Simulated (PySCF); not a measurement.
**Excited-state calculation of CH6BrClOSi2**

System: CH6BrClOSi2.
Method: TDDFT CAM-B3LYP/def2-SVPD, vertical, gas phase, core orbitals frozen in the response (PySCF 2.14.0).

The geometry comes from this level: GFN2-xTB.

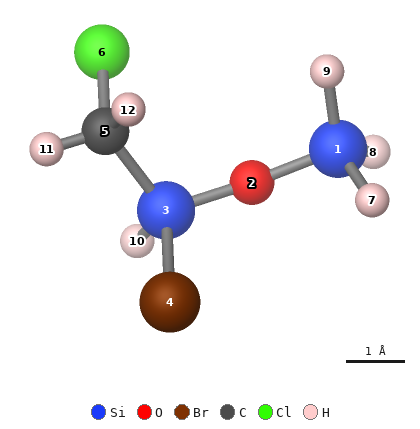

Figure 1. The structure (ball-and-stick view, seen on its broad side; atoms are numbered from 1 in the order of the input).

Input
```
{"job": {"kind": "uv", "xc": "CAM-B3LYP", "basis": "def2-SVPD", "nstates": 8, "ntriplets": 3}, "charge": 0, "multiplicity": 1}
Si     2.063833     0.693194    -0.332523
O      0.765869    -0.303070    -0.224211
Si    -0.522037    -1.039422     0.367355
Br     0.089463    -2.045955     2.232018
C     -1.868054     0.204282     0.864100
Cl    -2.385286     1.119808    -0.581849
H      2.952536     0.307295     0.758745
H      2.580440     0.394901    -1.661845
H      1.543975     2.048795    -0.180442
H     -0.942747    -2.032893    -0.596511
H     -2.754895    -0.283141     1.264224
H     -1.521900     0.935519     1.594350
```

The first line tells a small driver script what to run in PySCF; the rest is the geometry in Å.

Run on 1 CPU thread, shared host.

Launch command:
```bash
OMP_NUM_THREADS=1 python <driver script> task.json out
```

The program's output
```
coarse grid: 51664 points
cycle   1  E = -3729.6800259535  dE = -4.954e-01  |g| = 7.683e-01  |ddm| = 4.738e+00
cycle   2  E = -3729.5913071527  dE =  8.872e-02  |g| = 1.052e+00  |ddm| = 2.061e+00
cycle   3  E = -3729.7985700804  dE = -2.073e-01  |g| = 7.433e-02  |ddm| = 9.924e-01
cycle   4  E = -3729.7997811663  dE = -1.211e-03  |g| = 2.913e-02  |ddm| = 1.895e-01
cycle   5  E = -3729.8000212676  dE = -2.401e-04  |g| = 9.073e-03  |ddm| = 7.692e-02
cycle   6  E = -3729.8000378838  dE = -1.662e-05  |g| = 1.659e-03  |ddm| = 1.529e-02
cycle   7  E = -3729.8000386896  dE = -8.058e-07  |g| = 6.802e-04  |ddm| = 3.748e-03
final grid: 103320 points
cycle   8  E = -3729.8000355131  dE = -6.075e-08  |g| = 6.553e-04  |ddm| = 3.498e-03
cycle   9  E = -3729.8000355021  dE =  1.099e-08  |g| = 7.017e-04  |ddm| = 1.988e-03
cycle  10  E = -3729.8000356261  dE = -1.240e-07  |g| = 4.036e-05  |ddm| = 9.373e-04
cycle  11  E = -3729.8000356266  dE = -4.866e-10  |g| = 1.133e-05  |ddm| = 1.034e-04
```

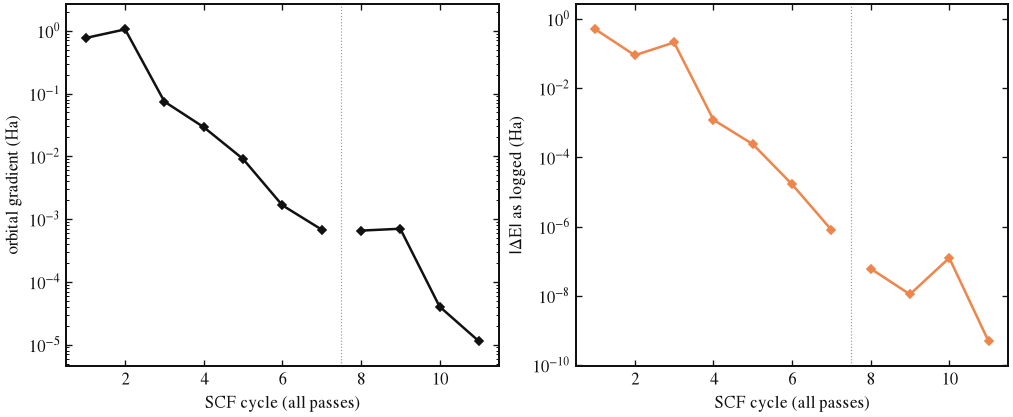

Figure 2. Convergence of the self-consistent field: orbital gradient and size of the energy change against the SCF cycle. The dotted line marks the change from a coarse to the final integration grid. The first 7 cycles use a coarse grid, the final grid takes over at cycle 8, and the field converges after 11 cycles in all.

```
converged SCF energy = -3729.8000356266

Static polarisability (au): isotropic 99.209, principal 84.715 96.666 116.246

Singlet excitations
state   eV       nm        f      main configurations
  1   6.7941    182.5   0.05350   H->L+1 0.61
  2   7.2129    171.9   0.00137   H-3->L+1 0.43, H-1->L+1 0.12, H-3->L+4 0.08
  3   7.4432    166.6   0.02403   H->L+3 0.18, H-2->L+1 0.16, H->L+1 0.15
  4   7.4733    165.9   0.00658   H->L 0.56, H-2->L+1 0.11
  5   7.5435    164.4   0.05136   H-1->L+1 0.40, H-1->L 0.18
  6   7.7076    160.9   0.00014   H-4->L 0.22, H-2->L 0.16, H-5->L 0.12
  7   7.7431    160.1   0.01070   H->L+2 0.31, H->L+3 0.16, H-5->L 0.13
  8   7.9460    156.0   0.00426   H-4->L 0.18, H-5->L 0.10

Triplet excitations (Tamm-Dancoff, eV): 6.1166 6.5236 7.0313
```

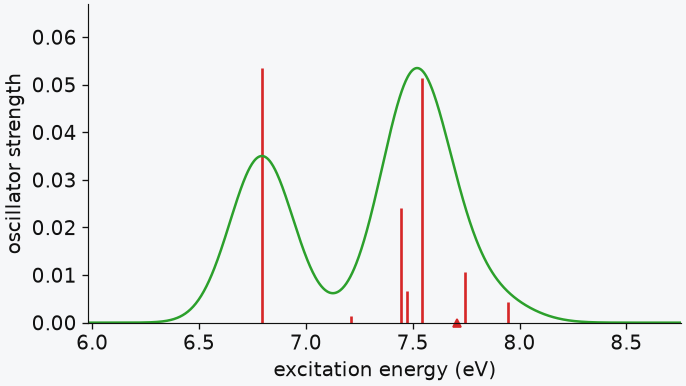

Figure 3. Computed excitations as sticks (degenerate states added up, dark ones marked on the axis), with a Gaussian envelope of 0.35 eV full width at half maximum, scaled to the tallest. Of the 8 states the lowest lies at 6.79 eV (f = 0.053); the strongest line is at 6.79 eV, or 182 nm (f = 0.053).

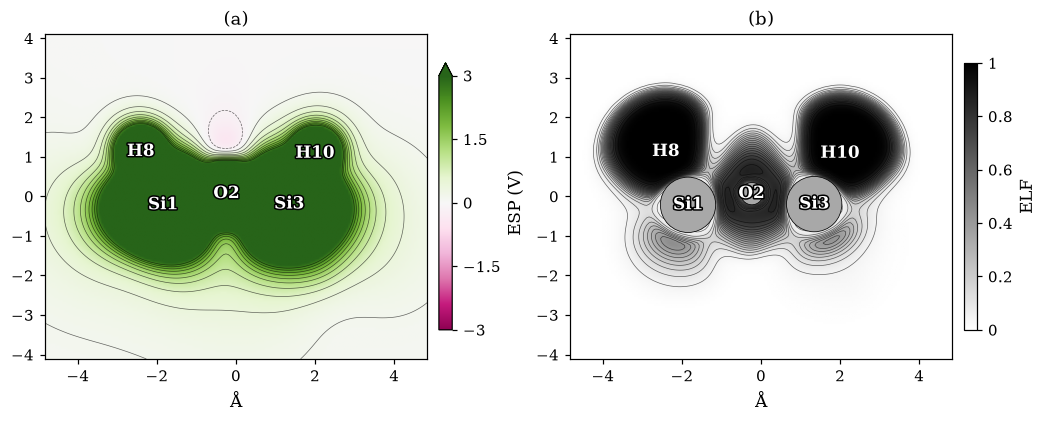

Figure 4. (a) electrostatic potential; (b) electron localisation function on the plane of atoms O2, Si1 and H8. Grey discs, where drawn, cover atomic cores. Atoms in the plane: Si, O and H. Si–O (1.60 Å): the ELF peaks at about 0.85 between the atoms, which marks a shared but strongly polarised pair. Si–H (1.45 Å): the ELF climbs to about 1 towards the hydrogen, as it does in any bond to H.

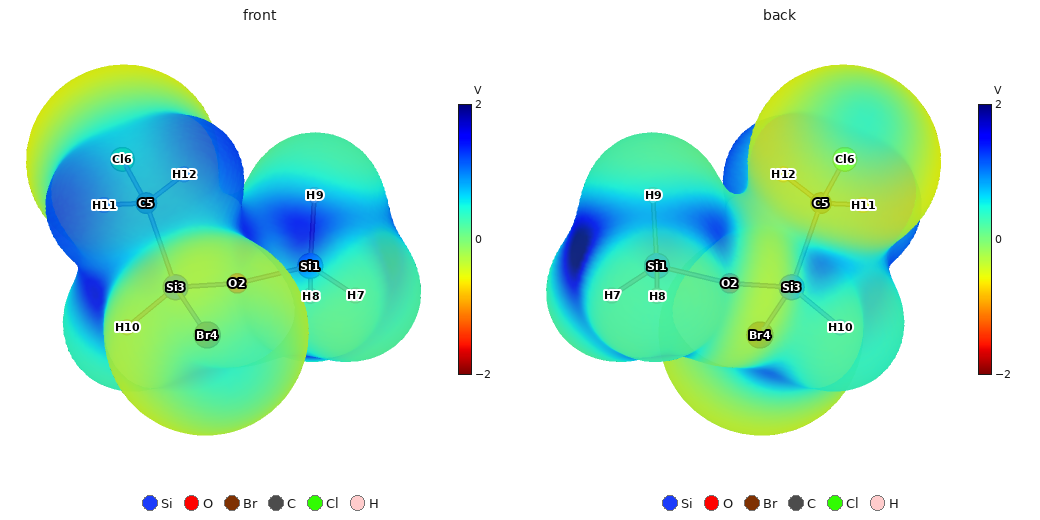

Figure 5. The electrostatic potential painted on the density surface at 0.002 e/bohr³, seen at a tilt and from behind; the colour scale runs from red (negative) to blue (positive). A positive charge is drawn to the negative regions and a negative charge to the positive ones. Its dipole moment is 0.81 D.

Key numbers

```tsv
quantity	value
outcome	converged
total energy	−3729.800036 hartree
HOMO	−9.51 eV
LUMO	0.66 eV
dipole moment	0.81 D
mean polarisability	99.21 a.u.
lowest singlet excitation	6.79 eV
wall time	74 s
peak memory	0.95 GiB
```

Remarks

Spin–orbit coupling is left out, which matters for the heavy atoms.

Hardware used: one thread of Intel Xeon Platinum 8375C. The machine was shared with other jobs.
